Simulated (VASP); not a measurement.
# Band offsets on InAs (110)

How do the bands of GaSb and InSb, strained to InAs, line up with those of InAs?

Main program and level: VASP 6.6.1; PBEsol; plane waves and PAW (In_d, As), in the first sound run; inputs show where later runs differ.

## 1. Starting point

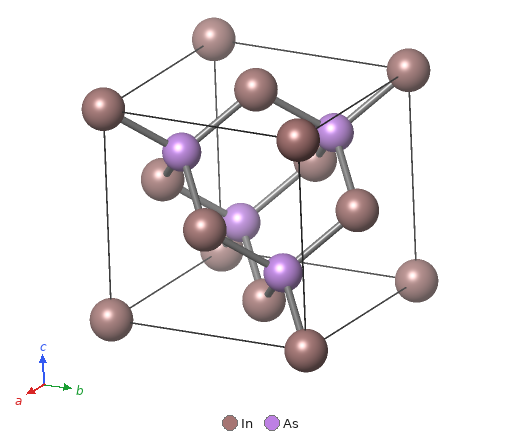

The cell as given, slightly off an axis (indium brown, arsenic purple). This picture shows the conventional cell, with its axes. Bonds to atoms that aren't drawn are left out. Some periodic images of atoms are drawn too.

Structure file:

```
In As
1.0
     4.28365    0.00000    0.00000
     0.00000    6.05800    0.00000
     0.00000    0.00000    4.28365
In As
2 2
Direct
  0.00000 0.00000 0.00000
  0.50000 0.50000 0.50000
  0.50000 0.25000 0.00000
  0.00000 0.75000 0.50000
```

## 2. Relax the substrate crystal, PBEsol

The substrate sets the in-plane lattice.

This step took 2 runs in a row; the last is shown.

Level: PBEsol; plane waves and PAW (In_d, As); cell typed or built by script.

Input file INCAR:

```
SYSTEM = InAs
PREC = Accurate
ENCUT = 420
EDIFF = 1E-07
NELM = 120
ISMEAR = 0
SIGMA = 0.02
LREAL = .FALSE.
ALGO = Normal
GGA = PS
NBANDS = 24
LORBIT = 11
LWAVE = .FALSE.
LCHARG = .FALSE.
KPAR = 16
IBRION = 2
NSW = 40
ISIF = 3
EDIFFG = -0.005
POTIM = 0.4
```

Input file POSCAR:

```
InAs
1.0
    4.3159774996      0.0000000000      0.0000000000
    0.0000000000      6.0712186969      0.0000000000
    0.0000000000      0.0000000000      4.3159774996
In As
2 2
Direct
    0.0000000000      0.0000000000      0.0000000000
    0.5000000000      0.5000000000      0.5000000000
    0.5000000000      0.2500000000      0.0000000000
    0.0000000000      0.7500000000      0.5000000000
```

Input file KPOINTS:

```
Automatic mesh
0
Gamma
6 5 6
0 0 0
```

Potentials, in the order of the species: In_d and As (PBE family, release 64).

Launch:

```
$ mpirun -np 16 vasp_std
```

What it wrote:

```text
[banner, memory and clock lines left out]
running   16 mpi-ranks, on    1 nodes
[...]
|                                                                             |
|           W    W    AA    RRRRR   N    N  II  N    N   GGGG   !!!           |
|           W    W   A  A   R    R  NN   N  II  NN   N  G    G  !!!           |
|           W    W  A    A  R    R  N N  N  II  N N  N  G       !!!           |
|           W WW W  AAAAAA  RRRRR   N  N N  II  N  N N  G  GGG   !            |
|           WW  WW  A    A  R   R   N   NN  II  N   NN  G    G                |
|           W    W  A    A  R    R  N    N  II  N    N   GGGG   !!!           |
|                                                                             |
|     For optimal performance we recommend to set                             |
|       NCORE = 2 up to number-of-cores-per-socket                            |
|     NCORE specifies how many cores store one orbital (NPAR=cpu/NCORE).      |
|     This setting can greatly improve the performance of VASP for DFT.       |
[...]
|     You enforced a specific xc type in the INCAR file but a different       |
|     [... a line on the potential file left out ...]
|     I HOPE YOU KNOW WHAT YOU ARE DOING!                                     |
|                                                                             |

 LDA part: xc-table for (Slater+PW92), standard interpolation
 POSCAR, INCAR and KPOINTS ok, starting setup
[...]
entering main loop
       N       E                     dE             d eps       ncg     rms          rms(c)
DAV:   1     0.274626276650E+03    0.27463E+03   -0.14625E+04  1440   0.141E+03
DAV:   2     0.776752418106E+01   -0.26686E+03   -0.26100E+03  1504   0.362E+02
DAV:   3    -0.166918824466E+02   -0.24459E+02   -0.24326E+02  1896   0.129E+02
DAV:   4    -0.175017675092E+02   -0.80989E+00   -0.80943E+00  1616   0.263E+01
[...]
DAV:  13    -0.169660156693E+02    0.11116E-05   -0.46673E-06  2120   0.139E-02    0.124E-02
DAV:  14    -0.169660158136E+02   -0.14427E-06   -0.10887E-06  1504   0.772E-03    0.231E-03
DAV:  15    -0.169660157840E+02    0.29591E-07   -0.10072E-07  1192   0.192E-03
   1 F= -.16966016E+02 E0= -.16965952E+02  d E =-.169660E+02
[...]
reached required accuracy - stopping structural energy minimisation
```

Wall time 4.4 s (16 MPI ranks of AMD EPYC 9R45, shared host); peak memory 3.3 GiB.

Lines that name or quote the potential files are left out of all logs, and their timing lines are given in words.

From OUTCAR (step 2):

```text
  Total       -0.0116593     -0.0118776     -0.0116593      0.0000000     -0.0000000      0.0000000
  in kB       -0.1651768     -0.1682696     -0.1651768      0.0000000     -0.0000000      0.0000000
  external PRESSURE =      -0.1662077 kB  Pullay stress =       0.0000000 kB

 POSITION                                       TOTAL-FORCE (eV/Angst)
 -----------------------------------------------------------------------------------
      0.00000      0.00000      0.00000         0.000000     -0.000000      0.000000
      2.15799      3.03561      2.15799        -0.000000     -0.000000     -0.000000
      2.15799      1.51780      0.00000         0.000000      0.000000      0.000000
      0.00000      4.55341      2.15799         0.000000      0.000000      0.000000
 -----------------------------------------------------------------------------------
    total drift:                                0.000000      0.000001      0.000000

  FREE ENERGIE OF THE ION-ELECTRON SYSTEM (eV)
  ---------------------------------------------------
  free  energy   TOTEN  =       -16.9660157840 eV

  energy  without entropy=      -16.9658872868  energy(sigma->0) =      -16.96595154

 reached required accuracy - stopping structural energy minimisation

[... 3 further parts left out ...]
[key lines of the parts left out:]
E-fermi :   4.1562
```

Read from the output:

| Item | Value |
| --- | --- |
| energy(sigma→0) of the program | -16.9660 eV |
| stress, compression positive | xx, yy, zz -0.02, -0.02, -0.02 GPa |
| volume | 113.093 Å³ |
| ionic steps | 1 |

## 3. Bulk band edges, PBEsol

A bulk run places the substrate's levels against the mean potential at its cores.

Level: PBEsol; plane waves and PAW (In_d, As); cell typed or built by script.

Input file INCAR:

```
SYSTEM = InAs
PREC = Accurate
ENCUT = 420
EDIFF = 1E-06
NELM = 100
ISMEAR = 0
SIGMA = 0.02
LREAL = .FALSE.
ALGO = Normal
GGA = PS
NBANDS = 23
LWAVE = .FALSE.
LCHARG = .FALSE.
KPAR = 16
```

POSCAR is that of step 2.

KPOINTS is that of step 2.

Input file KPOINTS_OPT:

```
Line mode
6
Line-mode
Reciprocal
  0.00000000   0.65000000   0.00000000
  0.00000000   1.00000000   0.00000000

  0.32500000   0.00000000   0.32500000
  0.50000000   0.00000000   0.50000000

  0.00000000   0.50000000   0.50000000
  0.50000000   0.50000000   0.00000000
```

Launch:

```
$ mpirun -np 16 vasp_std
```

What it wrote:

```text
[banner, memory and clock lines left out]
running   16 mpi-ranks, on    1 nodes
[...]
[... a notice as in an earlier step ...]

 [... a notice as in an earlier step ...]

 LDA part: xc-table for (Slater+PW92), standard interpolation
 POSCAR, INCAR and KPOINTS ok, starting setup
[...]
entering main loop
       N       E                     dE             d eps       ncg     rms          rms(c)
DAV:   1     0.274962010042E+03    0.27496E+03   -0.14713E+04  1380   0.146E+03
DAV:   2     0.862779277007E+01   -0.26633E+03   -0.26101E+03  1429   0.373E+02
DAV:   3    -0.166433585307E+02   -0.25271E+02   -0.25033E+02  1752   0.134E+02
DAV:   4    -0.175024923703E+02   -0.85913E+00   -0.85851E+00  1607   0.278E+01
[...]
DAV:  12    -0.169660166944E+02    0.16022E-05   -0.20049E-05  1676   0.396E-02    0.239E-02
DAV:  13    -0.169660155867E+02    0.11077E-05   -0.46623E-06  1540   0.151E-02    0.118E-02
DAV:  14    -0.169660158097E+02   -0.22298E-06   -0.10808E-06  1006   0.626E-03
   1 F= -.16966016E+02 E0= -.16965952E+02  d E =-.128503E-03
 Start KPOINTS_OPT (optional k-point list driver)
k-point batch [1-18\18]
       N       E                     dE             ncg
DAV:   1     0.211660343388E+04   -0.99315E+04      828
DAV:   2    -0.264646194596E+04   -0.47631E+04      884
DAV:   3    -0.309143433975E+04   -0.44497E+03      996
DAV:   4    -0.310732704991E+04   -0.15893E+02      941
DAV:   5    -0.310825125031E+04   -0.92420E+00     1373
DAV:   6    -0.310826327995E+04   -0.12030E-01     1014
DAV:   7    -0.310826382086E+04   -0.54091E-03     1323
DAV:   8    -0.310826383194E+04   -0.11077E-04      939
DAV:   9    -0.310826383230E+04   -0.36676E-06      708
```

Elapsed: 5 s, on 16 MPI ranks; peak memory 3.8 GiB; 72 s of CPU time.

OUTCAR, selected parts (step 3):

```text
  LATTYP: Found a simple tetragonal cell.
 ALAT       =     4.3159774996
 C/A-ratio  =     1.4066845106

 Subroutine GETGRP returns: Found  8 space group operations
 (whereof  8 operations were pure point group operations)

The static configuration has the point symmetry D_2d.

 Found     30 irreducible k-points:

   k-points           NKPTS =     30   k-points in BZ     NKDIM =     30   number of bands    NBANDS=     23

   dimension x,y,z NGX =    30 NGY =   42 NGZ =   30
   dimension x,y,z NGXF=    60 NGYF=   84 NGZF=   60

   ENCUT  =  420.0 eV  30.87 Ry    5.56 a.u.   7.21 10.15  7.21*2*pi/ulx,y,z

   NELECT =      36.0000    total number of electrons

 E-fermi :   4.1562

 k-point     1 :       0.0000    0.0000    0.0000
  band No.  band energies     occupation
    ...
     15       1.8600      2.00000
     16       3.7506      2.00000
     17       4.1416      1.69757
     18       4.1416      1.69757
     19       4.1635      0.60486
     20       5.6071      0.00000
     21       6.0932      0.00000
     22       7.9885      0.00000
     23       7.9957      0.00000

 k-point     2 :       0.1667    0.0000    0.0000
  band No.  band energies     occupation
    ...
     14       1.2528      2.00000
     15       2.0268      2.00000
     16       2.1112      2.00000
     17       3.6334      2.00000
     18       4.0397      2.00000
     19       5.3613      0.00000
     20       5.9574      0.00000
     21       7.1870      0.00000
     22       7.9148      0.00000
     23       8.1727      0.00000

  Total       -0.0140653     -0.0142236     -0.0140653      0.0000000      0.0000000      0.0000000
  in kB       -0.1992622     -0.2015057     -0.1992622      0.0000000      0.0000000      0.0000000
  external PRESSURE =      -0.2000100 kB  Pullay stress =       0.0000000 kB

 POSITION                                       TOTAL-FORCE (eV/Angst)
 -----------------------------------------------------------------------------------
      0.00000      0.00000      0.00000         0.000000      0.000000     -0.000000
      2.15799      3.03561      2.15799        -0.000000      0.000000      0.000000
      2.15799      1.51780      0.00000        -0.000000     -0.000000     -0.000000
      0.00000      4.55341      2.15799         0.000000     -0.000000     -0.000000
 -----------------------------------------------------------------------------------
    total drift:                                0.000000      0.000001      0.000000

  FREE ENERGIE OF THE ION-ELECTRON SYSTEM (eV)
  ---------------------------------------------------
  free  energy   TOTEN  =       -16.9660158097 eV

  energy  without entropy=      -16.9658873067  energy(sigma->0) =      -16.96595156

[... 1 part as in an earlier step ...]

[... 7 further parts left out ...]
```

This run gave:

```
energy(sigma→0) of the program : -16.9660 eV
stress, compression positive   : xx, yy, zz -0.02, -0.02, -0.02 GPa
```

The run ends at a pressure of -0.02 GPa.

## 4. Bulk band edges, HSE06

At this level only the shift of the substrate's edges against the mean potential of the cell is used.

Level: HSE06; plane waves and PAW (In_d, As); cell typed or built by script.

INCAR, as its differences from that of step 3:

```diff
@@ -9,6 +9,11 @@
 ALGO = Normal
-GGA = PS
+LHFCALC = .TRUE.
+AEXX = 0.25
+GGA = PE
+HFSCREEN = 0.2
+LASPH = .TRUE.
 NBANDS = 23
+PRECFOCK = Fast
 LWAVE = .FALSE.
 LCHARG = .FALSE.
-KPAR = 16
+KPAR = 2
```

POSCAR is that of step 3.

Input file KPOINTS:

```
Automatic mesh
0
Gamma
3 3 3
0 0 0
```

KPOINTS_OPT is that of step 3.

Launch:

```
$ mpirun -np 16 vasp_std
```

What it wrote:

```text
[banner, memory and clock lines left out]
running   16 mpi-ranks, on    1 nodes
[...]
[... a notice as in an earlier step ...]

 LDA part: xc-table for (Slater+PW92), standard interpolation
|                                                                             |
|           W    W    AA    RRRRR   N    N  II  N    N   GGGG   !!!           |
|           W    W   A  A   R    R  NN   N  II  NN   N  G    G  !!!           |
|           W    W  A    A  R    R  N N  N  II  N N  N  G       !!!           |
|           W WW W  AAAAAA  RRRRR   N  N N  II  N  N N  G  GGG   !            |
|           WW  WW  A    A  R   R   N   NN  II  N   NN  G    G                |
|           W    W  A    A  R    R  N    N  II  N    N   GGGG   !!!           |
|                                                                             |
|     The number of bands has been changed from the values supplied in        |
|     The orbitals not found in the WAVECAR file will be initialized with     |
|     random numbers, which is usually adequate. For correlated               |
[...]
1 F= -.18221452E+02 E0= -.18221452E+02  d E =-.162451E-28
 Start KPOINTS_OPT (optional k-point list driver)
k-point batch [1-6\18]
       N       E                     dE             ncg
DAV:   1     0.612588413229E+03    0.70805E+02      288
DAV:   2    -0.131518796300E+04   -0.19278E+04      312
DAV:   3    -0.151357652643E+04   -0.19839E+03      368
DAV:   4    -0.152348752511E+04   -0.99110E+01      328
DAV:   5    -0.152383843117E+04   -0.35091E+00      424
DAV:   6    -0.152384397328E+04   -0.55421E-02      336
DAV:   7    -0.152384415486E+04   -0.18159E-03      408
DAV:   8    -0.152384415850E+04   -0.36350E-05      336
DAV:   9    -0.152384415859E+04   -0.94373E-07      192
[...]
k-point batch [13-18\18]
       N       E                     dE             ncg
DAV:   1     0.556241395011E+03   -0.43645E+04      288
DAV:   2    -0.136058164597E+04   -0.19168E+04      296
DAV:   3    -0.156219246191E+04   -0.20161E+03      368
DAV:   4    -0.157174571348E+04   -0.95533E+01      320
DAV:   5    -0.157211249779E+04   -0.36678E+00      472
DAV:   6    -0.157211818192E+04   -0.56841E-02      368
DAV:   7    -0.157211835880E+04   -0.17688E-03      448
DAV:   8    -0.157211836201E+04   -0.32079E-05      344
DAV:   9    -0.157211836210E+04   -0.93891E-07      248
```

The job ended after 39 s (16 MPI ranks; peak memory 3.6 GiB).

OUTCAR, selected parts (step 4):

```text
 POSITION                                       TOTAL-FORCE (eV/Angst)
 -----------------------------------------------------------------------------------
      0.00000      0.00000      0.00000        -0.000000      0.000000      0.000000
      2.15799      3.03561      2.15799        -0.000000      0.000000      0.000000
      2.15799      1.51780      0.00000         0.000000      0.000000     -0.000000
      0.00000      4.55341      2.15799         0.000000      0.000000     -0.000000
 -----------------------------------------------------------------------------------
    total drift:                                0.000002      0.000001      0.000011

  FREE ENERGIE OF THE ION-ELECTRON SYSTEM (eV)
  ---------------------------------------------------
  free  energy   TOTEN  =       -18.2214520914 eV

  energy  without entropy=      -18.2214520914  energy(sigma->0) =      -18.22145209

[... 1 part as in an earlier step ...]

[... 2 further parts left out ...]
[key lines of the parts left out:]
E-fermi :   4.0831
```

Read from the output:

* energy(sigma→0) of the program: -18.2215 eV

## 5. Bulk band edges, HSE06 with spin-orbit coupling

At this level only the shift of the substrate's edges against the mean potential of the cell is used.

Level: HSE06, spin-orbit coupling; plane waves and PAW (In_d, As); cell typed or built by script.

INCAR, as its differences from that of step 4:

```diff
@@ -14,3 +14,7 @@
 LASPH = .TRUE.
-NBANDS = 23
+LNONCOLLINEAR = .TRUE.
+MAGMOM = 0 0 0 0 0 0 0 0 0 0 0 0
+NBANDS = 46
+GGA_COMPAT = .FALSE.
+LSORBIT = .TRUE.
 PRECFOCK = Fast
```

POSCAR is that of step 4.

KPOINTS is that of step 4.

KPOINTS_OPT is that of step 4.

Launch:

```
$ mpirun -np 16 vasp_ncl
```

What it wrote:

```text
[banner, memory and clock lines left out]
running   16 mpi-ranks, on    1 nodes
[...]
[... a notice as in an earlier step ...]

 LDA part: xc-table for (Slater+PW92), standard interpolation
|                                                                             |
|           W    W    AA    RRRRR   N    N  II  N    N   GGGG   !!!           |
|           W    W   A  A   R    R  NN   N  II  NN   N  G    G  !!!           |
|           W    W  A    A  R    R  N N  N  II  N N  N  G       !!!           |
|           W WW W  AAAAAA  RRRRR   N  N N  II  N  N N  G  GGG   !            |
|           WW  WW  A    A  R   R   N   NN  II  N   NN  G    G                |
|           W    W  A    A  R    R  N    N  II  N    N   GGGG   !!!           |
|                                                                             |
|     The number of bands has been changed from the values supplied in        |
|     The orbitals not found in the WAVECAR file will be initialized with     |
|     random numbers, which is usually adequate. For correlated               |
[...]
1 F= -.18312509E+02 E0= -.18312509E+02  d E =-.141165E-18  mag=     0.0000     0.0000     0.0000
 Start KPOINTS_OPT (optional k-point list driver)
k-point batch [1-7\18]
       N       E                     dE             ncg
DAV:   1     0.101873938841E+04   -0.13292E+03      680
DAV:   2    -0.142010340240E+04   -0.24388E+04      672
DAV:   3    -0.176436789183E+04   -0.34426E+03      824
DAV:   4    -0.179080101118E+04   -0.26433E+02      784
DAV:   5    -0.179178137312E+04   -0.98036E+00      992
DAV:   6    -0.179180039898E+04   -0.19026E-01      968
DAV:   7    -0.179180085455E+04   -0.45557E-03     1000
DAV:   8    -0.179180086652E+04   -0.11969E-04      952
DAV:   9    -0.179180086690E+04   -0.37952E-06      520
[...]
k-point batch [15-18\18]
       N       E                     dE             ncg
DAV:   1     0.319571036130E+04   -0.25213E+04      384
DAV:   2     0.180310643752E+04   -0.13926E+04      384
DAV:   3     0.160966433400E+04   -0.19344E+03      440
DAV:   4     0.159640521232E+04   -0.13259E+02      472
DAV:   5     0.159584245875E+04   -0.56275E+00      584
DAV:   6     0.159583161507E+04   -0.10844E-01      592
DAV:   7     0.159583137867E+04   -0.23640E-03      592
DAV:   8     0.159583137255E+04   -0.61139E-05      568
DAV:   9     0.159583137237E+04   -0.18372E-06      344
```

Elapsed: 3.7 min, on 16 MPI ranks; peak memory 4.9 GiB.

OUTCAR, selected parts (step 5):

```text
 POSITION                                       TOTAL-FORCE (eV/Angst)
 -----------------------------------------------------------------------------------
      0.00000      0.00000      0.00000         0.000000      0.000000     -0.000000
      2.15799      3.03561      2.15799        -0.000000      0.000000     -0.000000
      2.15799      1.51780      0.00000         0.000000      0.000000      0.000000
      0.00000      4.55341      2.15799         0.000000      0.000000      0.000000
 -----------------------------------------------------------------------------------
    total drift:                                0.000005     -0.000012      0.000001

  FREE ENERGIE OF THE ION-ELECTRON SYSTEM (eV)
  ---------------------------------------------------
  free  energy   TOTEN  =       -18.3125091349 eV

  energy  without entropy=      -18.3125091349  energy(sigma->0) =      -18.31250913

[... 1 part as in an earlier step ...]

[... 2 further parts left out ...]
[key lines of the parts left out:]
E-fermi :   4.1500
```

Numbers from this step:

* energy(sigma→0) of the program: -18.3125 eV

(Part 1 of 3 ends here.)

[Lines on the potential files, build, host, timing and source positions are cut from VASP's logs without a mark.]

[Logs are printed without paths, hosts, clocks, repeated set-up lines and the standing remarks that a program may print on its own settings, such as how far it seeks lower states.]

[Hosts, paths, dates, database ids (printed as entryN), source tags and the programs' standing remarks are cut or masked in the printed files.]

[In band tables of VASP the shares of atoms and orbitals are scaled to a sum of 1 inside the atoms' spheres.]
